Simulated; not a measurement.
## Cu(111) / 1 layer Ru(0001) / Cu(111): resistance against film thickness

Aim: what a thin film of another metal adds to the resistance, first Cu(111) / 1 layer Ru(0001) / Cu(111).

Main program and level: unnamed code; plane-wave DFT, PBE, PAW files; ballistic transport by layer matching (Landauer), zero bias; PAW set soft_1, in the first sound run; inputs show where later runs differ.

## (1) The structure

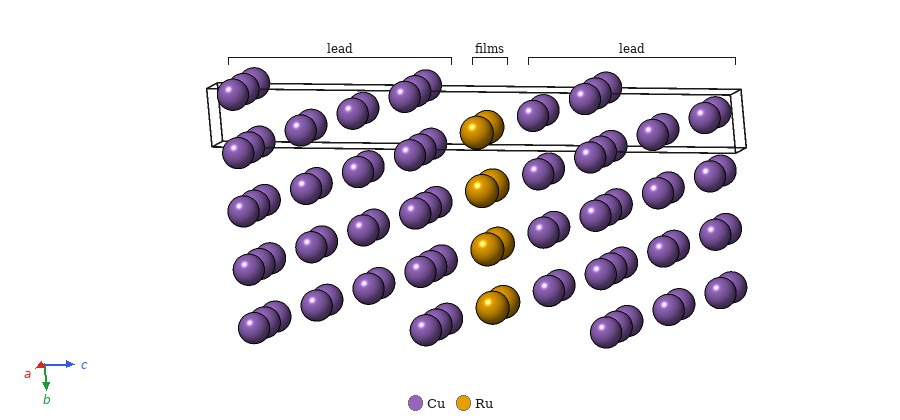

The starting structure, seen from the side, with the c axis across the page (copper purple, ruthenium orange). 2×4×1 cells are drawn. Some periodic images of atoms are drawn too.

The cell holds 9 atoms: 8 Cu and 1 Ru. Cell: a = 2.556 Å, b = 2.556 Å, c = 19.096 Å, α = 90.0°, β = 90.0°, γ = 120.0°. It derives from Cu and Ru. Regions: lead, 8 atoms (8 Cu); films, 1 atom (1 Ru). The structure is stacked along c, and the current runs across the ab planes.

## (2) With 1 layer

The film is laid into the lead at the lead's in-plane lattice, and the cell closes on the lead's own image. The mesh across the current, 32×32, is finer than the density's, because channels open and close sharply across the zone. Energies from -1 to 1 eV in steps of 0.036 eV cover the slope of the Fermi function at 300 K, so the program can form a conductance.

The input, input.yaml:

```yaml
crystal:
  lattice:
    - [2.5561627297, 0.0, 0.0]
    - [-1.2780813649, 2.2137018601, 0.0]
    - [0.0, 0.0, 19.0957334687]
  atoms:
    - { symbol: Cu, position: [0.0, 0.0, 0.0546482839] }
    - { symbol: Cu, position: [0.3333333333, 0.6666666667, 0.1639448518] }
    - { symbol: Cu, position: [0.6666666667, 0.3333333333, 0.2732414197] }
    - { symbol: Cu, position: [0.0, 0.0, 0.3825379875] }
    - { symbol: Ru, position: [0.3333333333, 0.6666666667, 0.5] }
    - { symbol: Cu, position: [0.6666666667, 0.3333333333, 0.6174620125] }
    - { symbol: Cu, position: [0.0, 0.0, 0.7267585803] }
    - { symbol: Cu, position: [0.3333333333, 0.6666666667, 0.8360551482] }
    - { symbol: Cu, position: [0.6666666667, 0.3333333333, 0.9453517161] }
kpoints:
  mp_grid: { grid: [17, 17, 2] }
hamiltonian:
  xc: pbe
  pseudopotentials: { kind: paw, paw: { folder: soft_1 } }
scf:
  occupations: { method: fermi_dirac, width: 0.1 }
output:
  transmission: { leads: [[0, 1]], kmesh: [32, 32], e_range: [-1.0, 1.0], de: 0.036 }
  write_potential: true
  write_density: true
  volumetric_format: npy
  elf: true
```

The run is started by

```sh
> dft run input.yaml --threads 4 --pin off --max-ram 8192MiB --backend cpu --events-out ev --progress --plain --runs-dir out
```

Numbers of over 12 decimals in the logs are rounded to 6 here.

Log:

```text
Engine: dft, x86_64-unknown-linux-gnu
Pseudopotentials: kind: paw
Pseudopotential: Cu, paw, valence charge 19, recommended cutoff 420 eV (normal), soft_1/Cu.paw
Pseudopotential: Ru, paw, valence charge 16, recommended cutoff 420 eV (normal), soft_1/Ru.paw
Functional definition: PBE
  parameter kappa = 0.804
  parameter beta = 0.066725
  exchange = pbe_x(kappa = kappa, mu = beta*pi^2/3)
  correlation = pbe_c(beta = beta)
Crystal: 9 atoms, lattice volume = 108.055 Å³
Basis set: ecut = 420 eV, 2169 PW (Γ)
Bands: 101, of which v1, the nominal top of the filled ones, is band 84 counted from 1 (83 counted from 0)
Symmetry: 12 space group operations
Space group: P-3m1 (ITA 164), of the structure as read, at distance tolerance 4.8e-5 Å
k-points: 66 of 578
Non-local potential: Cu, projectors of the file, l = 0: 3, l = 1: 2, l = 2: 3, l = 3: 1
Non-local potential: Ru, projectors of the file, l = 0: 3, l = 1: 2, l = 2: 2, l = 3: 1
PAW form: soft (Blöchl's): semilocal exchange-correlation on the pseudo side does not see the compensation charge
PAW one-centre angular grid: Cu, 590 points (default); XC on 64 Gauss nodes
PAW one-centre angular grid: Ru, 590 points (default); XC on 64 Gauss nodes
Initial density: superposition of atomic densities (chi_scale 0.1, normalization cell, long waves of neutral atoms (reshape's long-wave potential 4.42 eV rms, cloud 2.78 Å wide))
Initial wavefunctions: pseudopotential atomic-orbital guess
Functional: x = pbe(κ = 0.804, μ = 0.219515), c = pbe(β = 0.066725)
SCF iter   1: F=—  HF=-58887.394384 eV  |F-HF|=—  |Δ(HF+E_count)|=         —  Δρ=2.26e-1  dr2=5.85e1  ethr=3.10e-3  ⟨swp⟩=4.5  Hψ=20078  notcnv=0  defer=129
preconditioner: auto → Kerker (q_TF=auto, 2.937 Å⁻¹)  [metal: Δε(μ)=0.004 eV  Ē_g=9.167 eV  σ=0.100 eV  W_gap=0.01  n_scr=46 (ndim 8)  ℏωp=35.0 eV  f_vac=0.000  D(μ)=4.55/eV (n_scr^D=16)]
SCF iter   2: F=—  HF=-58881.131773 eV  |F-HF|=—  |Δ(HF+E_count)|=    6.26e0  Δρ=7.00e-2  dr2=1.47e1  ethr=3.10e-3  ⟨swp⟩=2.5  Hψ=13239  notcnv=0  defer=426
SCF iter   3: F=—  HF=-58879.869714 eV  |F-HF|=—  |Δ(HF+E_count)|=    1.26e0  Δρ=4.68e-2  dr2=2.29e0  ethr=3.10e-3  ⟨swp⟩=2.0  Hψ=8695  notcnv=0  defer=434
SCF iter   4: F=—  HF=-58879.546417 eV  |F-HF|=—  |Δ(HF+E_count)|=   3.23e-1  Δρ=1.14e-2  dr2=6.50e-1  ethr=1.36e-3  ⟨swp⟩=2.0  Hψ=9178  notcnv=0  defer=443
SCF iter   5: F=—  HF=-58879.601814 eV  |F-HF|=—  |Δ(HF+E_count)|=   5.54e-2  Δρ=6.45e-3  dr2=9.44e-2  ethr=3.87e-4  ⟨swp⟩=2.2  Hψ=8614  notcnv=0  defer=453
SCF iter   6: F=—  HF=-58879.601142 eV  |F-HF|=—  |Δ(HF+E_count)|=   6.72e-4  Δρ=7.37e-3  dr2=1.27e-1  ethr=5.62e-5  ⟨swp⟩=2.0  Hψ=11252  notcnv=0  defer=453
SCF iter   7: F=—  HF=-58879.591938 eV  |F-HF|=—  |Δ(HF+E_count)|=   9.20e-3  Δρ=2.12e-3  dr2=3.13e-2  ethr=5.62e-5  ⟨swp⟩=1.0  Hψ=6316  notcnv=0  defer=453
SCF iter   8: F=—  HF=-58879.591622 eV  |F-HF|=—  |Δ(HF+E_count)|=   3.16e-4  Δρ=1.20e-3  dr2=5.17e-3  ethr=1.86e-5  ⟨swp⟩=1.0  Hψ=6600  notcnv=0  defer=451
SCF iter   9: F=—  HF=-58879.591422 eV  |F-HF|=—  |Δ(HF+E_count)|=   1.99e-4  Δρ=6.12e-4  dr2=3.19e-3  ethr=3.08e-6  ⟨swp⟩=1.2  Hψ=6256  notcnv=0  defer=451
SCF iter  10: F=—  HF=-58879.591367 eV  |F-HF|=—  |Δ(HF+E_count)|=   5.59e-5  Δρ=8.33e-5  dr2=2.51e-5  ethr=1.90e-6  ⟨swp⟩=1.0  Hψ=6198  notcnv=0  defer=451
SCF iter  11: F=—  HF=-58879.591363 eV  |F-HF|=—  |Δ(HF+E_count)|=   3.97e-6  Δρ=7.43e-5  dr2=7.29e-6  ethr=1.49e-8  ⟨swp⟩=2.0  Hψ=8778  notcnv=0  defer=453
SCF iter  12: F=—  HF=-58879.591362 eV  |F-HF|=—  |Δ(HF+E_count)|=   7.64e-7  Δρ=1.93e-5  dr2=9.89e-7  ethr=4.34e-9  ⟨swp⟩=2.0  Hψ=8621  notcnv=0  defer=453
SCF iter  13: F=-58879.591362 eV  HF=-58879.591362 eV  |F-HF|=5.32e-8  |Δ(HF+E_count)|=   4.38e-8  Δρ=5.73e-6  dr2=5.46e-8  ethr=5.95e-11  ⟨swp⟩=7.8  Hψ=26172  notcnv=0
SCF 1 converged in 13 iterations: F = -58879.591362 eV  dr2 = 5.46e-8
  greatest PAW one-centre occupation: 1.000 electrons in one spin orbital (limit 2), on the Ru atom at site 4 (counted from 0), in its partial waves of l = 0
transmission: 331 of 3264 steps passed
transmission: 659 of 3264 steps passed
[...]
transmission: 3264 of 3264 steps passed
SCF converged after 13 iterations
Free energy (F): -58879.591362 eV
Harris-Foulkes:  -58879.591362 eV  (|F-HF|=5.32e-8)
Internal energy: -58879.448327 eV  (E = F + TS)
E sigma→0 (E₀):  -58879.519845 eV
Entropy (-TS):   -0.143035 eV (-15.893 meV/atom)
Fermi energy:    17.220125 eV
--- Per-component energies (eV) ---
  E_band       = -2959.402234
  E_kinetic    = 2555.066218
  E_local      = -38699.590249  (includes V_loc(G=0)·N_el)
  E_nonlocal   = 7529.913867
  E_hartree    = 16397.585874
  E_xc         = -722.468070
  E_vxc        = -928.395769  (∫ρ·V_xc dr)
  E_paw        = -18018.666423  (= ΣΔE_a)
  E_vpaw       = -6211.598252  (= ΣTr[D̂ρ^β])
  E_aug_tail   = 0.008597  (compensation charges beyond the density's cutoff)
  E_ewald      = -27921.298140
  E_smearing   = -0.143035  (= −TS)
  E_closure    = 0.000000  (closes the sum)
  Σ components = -58879.591362   (vs F -58879.591362, Δ=0.00e0)
--- Band table (eV; the first three rows and the last of 66) ---
  k-point 0: bands = [... 80 lower, 15.3379, 15.3379, 15.5317, 15.5317, 15.5599, 15.5599, 15.7158, 15.8083, ... 13 higher]
  k-point 1: bands = [... 80 lower, 15.2150, 15.4396, 15.4396, 15.4812, 15.4812, 15.5758, 15.5758, 16.2508, ... 13 higher]
  k-point 2: bands = [... 80 lower, 15.2805, 15.3636, 15.4140, 15.5079, 15.5342, 15.5788, 16.1119, 16.3440, ... 13 higher]
  k-point 65: bands = [... 80 lower, 17.1768, 19.9403, 19.9447, 20.0592, 20.3599, 20.5286, 21.0984, 21.2275, ... 13 higher]
--- Transmission ---
  basis      : 55 plane waves across, 32 finite elements along
  points     : 102, standing for a mesh of 32 x 32
  filling    : by the input's occupations and mesh, since the crystals that have channels conduct as metals do. If one of these is a semiconductor, that mesh has misplaced its level
  energies   : 56 from -1.000000 to 0.980000 eV about the Fermi level, 0.036000 eV apart; the leads are filled to 0.000000 eV, and channels, transmission and decay are at 0.008000 eV
  crystal 0  : Cu1, at the sites [0, 1], period 2.0871 Å, over 16.70 Å; its Hamiltonian steps by up to 7.5 meV
    offset         : up to 0.0000 Å between an atom of the period and one for which it stands
    filled         : 19.9 meV over the level at which it is neutral
    channels       : 7.880859e-1 a spin
    conductance    : 1.0813e15 S/m² at 300 K; may be off by some 0.0 % by where its bands' edges are placed, 2.9 % from the k-mesh, 0.1 % from the distance to neutral
    slowest decay  : 0.0488 /Å at (0.0938, 0.0000)
  junction   : crystal 0 to crystal 0, 0.70 to 17.71 Å
    transmission   : 5.856289e-1 a spin
    conductance    : 7.9401e14 S/m² at 300 K (8.1792e14 on every other point, 7.9426e14 on every other energy)
    error estimate : 0.0 % from the energy spacing and 0.0 % from band edges of the leads and from resonances (wavevectors taken as independent; lower de), 3.3 % from the k-mesh, 1.7 % from the steps of its leads' Hamiltonians or their offsets (lay more layers), 1.0 % from the distance to neutral
    resistance     : 3.3459e-4 Ω µm² beyond half of each lead's own
```

Run time: 2 min. Hardware: 4 threads of Intel Xeon Platinum 8259CL at 2.50GHz (Skylake/Cascade Lake), shared host; peak memory 0.94 GiB; 7.5 min of CPU time.

Numbers from this step:

```
free energy                                                                : -58879.5914 eV
energy at zero smearing                                                    : -58879.5198 eV
Fermi energy                                                               : 17.22 eV
cell area                                                                  : 5.659 Å²
step of the lead's potential                                               : 7.5 meV
ballistic conductance of the lead                                          : 1.08e15 S/m²
estimated errors of the lead's conductance                                 : 0, 2.9, 0.1 % (band edges, k-mesh, distance from neutral)
lead conductance per cell                                                  : 0.7897 G₀
conductance of the junction                                                : 7.94e14 S/m²
junction conductance per cell                                              : 0.5799 G₀
estimated errors of the junction's conductance                             : 0, 0, 3.3, 1.7, 1 % (energy step, band edges, k-mesh, leads' steps, distance from neutral)
area resistance that the stack adds (contact term taken off, spin by spin) : 0.3346 fΩ m²
```

Per spin. Table of transmission, zone mean by energy, zero at the Fermi level:

```tsv
energy (eV)	transmission, zone mean
-1.000	0.454
-0.892	0.481
-0.784	0.487
-0.712	0.491
-0.604	0.505
-0.496	0.521
-0.388	0.528
-0.316	0.519
-0.208	0.536
-0.100	0.547
0.008	0.586
0.116	0.597
0.188	0.631
0.296	0.623
0.404	0.631
0.512	0.642
0.548	0.662
0.584	0.647
0.692	0.622
0.764	0.643
0.800	0.643
0.908	0.637
```

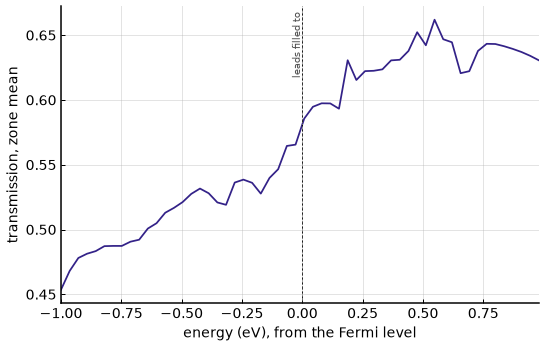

Transmission, zone mean, plotted against energy.

Per spin. Table of open channels, zone mean, lead by energy, zero at the Fermi level:

```tsv
energy (eV)	open channels, zone mean, lead
-1.000	0.647
-0.892	0.671
-0.784	0.688
-0.640	0.724
-0.532	0.735
-0.424	0.741
-0.316	0.782
-0.172	0.782
-0.064	0.794
0.008	0.788
0.044	0.788
0.152	0.835
0.296	0.823
0.404	0.823
0.512	0.817
0.620	0.829
0.764	0.847
0.872	0.847
0.980	0.841
```

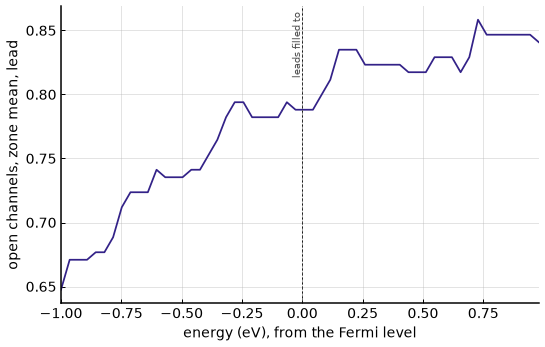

Open channels, zone mean, lead, plotted against energy.

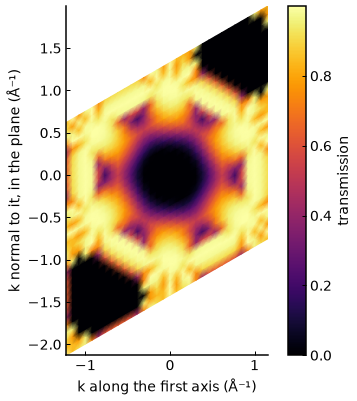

Transmission over k1 and k2. At 0.0080 eV from the Fermi level.

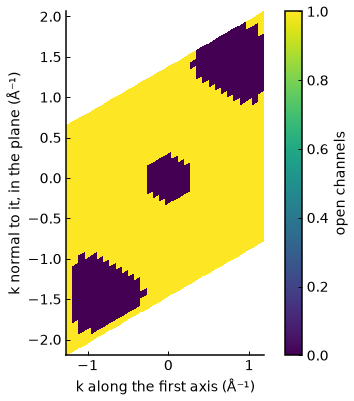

Open channels over k1 and k2. At 0.0080 eV from the Fermi level.

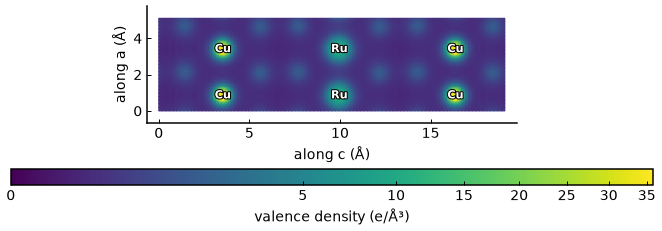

Valence density in the ca plane at fractional y = 0.667, with atoms of Cu and Ru within 0.2 Å of it. It is the smooth field of the valence electrons, not physical close to the nuclei. The colour scale is stretched toward low values.

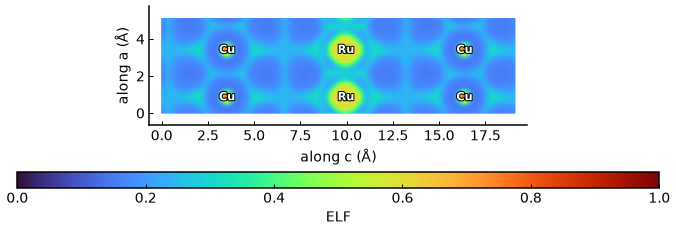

ELF in the ca plane at fractional y = 0.667, with atoms of Cu and Ru within 0.2 Å of it. It is the smooth field of the valence electrons, not physical close to the nuclei.

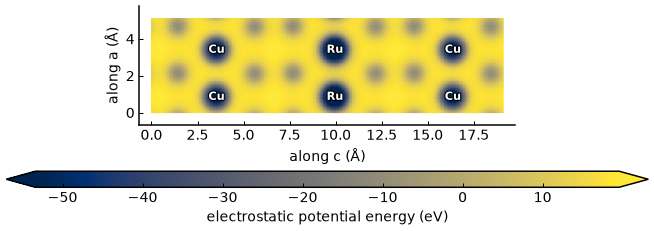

Electrostatic potential energy in the ca plane at fractional y = 0.667, with atoms of Cu and Ru within 0.2 Å of it. With pseudopotentials it is smooth inside the atoms' cores, unlike the true potential.

The lead's potential steps by 7.5 meV from period to period, small in itself. The program estimates the junction's conductance to 3.3 % from the k-mesh, 1 % from the leads' distance from neutral and 1.7 % from their steps.

By hand: 1/G − 1/G_lead = 1/0.7940 − 1/1.081 = 0.335 fΩ m² with G in 10¹⁵ S/m².

## (3) With 3 layers, film layers 3

The stack now holds 3 film layers; the k-mesh follows the cell, and the energies span -0.27 to 0.27 eV.

System of this step: Cu(111) / 3 layers Ru(0001) / Cu(111). The cell holds 11 atoms: 8 Cu and 3 Ru. Cell: a = 2.556 Å, b = 2.556 Å, c = 23.894 Å, α = 90.0°, β = 90.0°, γ = 120.0°. It derives from Cu and Ru. Regions: lead, 8 atoms (8 Cu); films, 3 atoms (3 Ru). The structure is stacked along c, and the current runs across the ab planes.

The input, input.yaml:

```yaml
crystal:
  lattice:
    - [2.5561627297, 0.0, 0.0]
    - [-1.2780813649, 2.2137018601, 0.0]
    - [0.0, 0.0, 23.8936303404]
  atoms:
    - { symbol: Cu, position: [0.0, 0.0, 0.0436747807] }
    - { symbol: Cu, position: [0.3333333333, 0.6666666667, 0.131024342] }
    - { symbol: Cu, position: [0.6666666667, 0.3333333333, 0.2183739034] }
    - { symbol: Cu, position: [0.0, 0.0, 0.3057234647] }
    - { symbol: Ru, position: [0.3333333333, 0.6666666667, 0.3995988302] }
    - { symbol: Ru, position: [0.6666666667, 0.3333333333, 0.5] }
    - { symbol: Ru, position: [0.3333333333, 0.6666666667, 0.6004011698] }
    - { symbol: Cu, position: [0.6666666667, 0.3333333333, 0.6942765353] }
    - { symbol: Cu, position: [0.0, 0.0, 0.7816260966] }
    - { symbol: Cu, position: [0.3333333333, 0.6666666667, 0.868975658] }
    - { symbol: Cu, position: [0.6666666667, 0.3333333333, 0.9563252193] }
kpoints:
  mp_grid: { grid: [17, 17, 2] }
hamiltonian:
  xc: pbe
  pseudopotentials: { kind: paw, paw: { folder: soft_1 } }
scf:
  occupations: { method: fermi_dirac, width: 0.1 }
output:
  transmission:
    leads: [[0, 1]]
    kmesh: [32, 32]
    e_range: [-0.27, 0.27]
    de: 0.036
  write_potential: true
  write_density: true
  volumetric_format: npy
```

Log:

```text
[...]
Crystal: 11 atoms, lattice volume = 135.204 Å³
Basis set: ecut = 420 eV, 2689 PW (Γ)
Bands: 120, of which v1, the nominal top of the filled ones, is band 100 counted from 1 (99 counted from 0)
Symmetry: 6 space group operations
[...]
k-points: 66 of 578 (time reversal used)
[...]
--- Transmission ---
  basis      : 55 plane waves across, 40 finite elements along
  points     : 102, standing for a mesh of 32 x 32
[...]
filled         : 19.5 meV over the level at which it is neutral
    channels       : 7.880859e-1 a spin
[...]
slowest decay  : 0.0531 /Å at (0.0938, 0.0000)
  junction   : crystal 0 to crystal 0, 0.70 to 22.50 Å
    transmission   : 5.661876e-1 a spin
[...]
resistance     : 3.6938e-4 Ω µm² beyond half of each lead's own
[key lines of the parts left out:]
SCF converged after 15 iterations
Free energy (F): -70636.265335 eV
Fermi energy:    18.457621 eV
```

Elapsed: 97 s, on 4 threads; peak memory 1.2 GiB; 6 min of CPU time.

Numbers from this step:

* free energy: -70636.2653 eV
* energy at zero smearing: -70636.1570 eV
* Fermi energy: 18.46 eV
* step of the lead's potential: 6.3 meV
* lead conductance per cell: 0.7896 G₀
* conductance of the junction: 7.73e14 S/m²
* junction conductance per cell: 0.5642 G₀
* estimated errors of the junction's conductance: 0.2, 0, 3.6, 3.1, 0.4 % (energy step, band edges, k-mesh, leads' steps, distance from neutral)
* area resistance that the stack adds (contact term taken off, spin by spin): 0.3694 fΩ m²

Per spin. Transmission, zone mean against energy, zero at the Fermi level:

```tsv
energy (eV)	transmission, zone mean
-0.270	0.523
-0.234	0.518
-0.198	0.506
-0.162	0.519
-0.126	0.513
-0.090	0.530
-0.054	0.560
-0.018	0.572
0.018	0.566
0.054	0.567
0.090	0.548
0.126	0.555
0.162	0.534
0.198	0.543
0.234	0.551
0.270	0.542
```

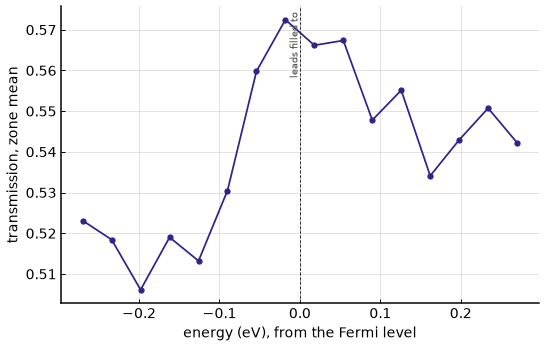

Transmission, zone mean, plotted against energy.

The conductance of the junction is 7.7e14 S/m², 2.7 % under the 7.9e14 S/m² of the last finished run, within the error estimates, leads' steps apart, of 3.3 and 3.6 %.

[end of part 1 of 2]

[Logs are printed without paths, hosts, clocks, repeated set-up lines and the standing remarks that a program may print on its own settings, such as how far it seeks lower states.]

[Hosts, paths, dates, database ids (printed as entryN), source tags and the programs' standing remarks are cut or masked in the printed files.]
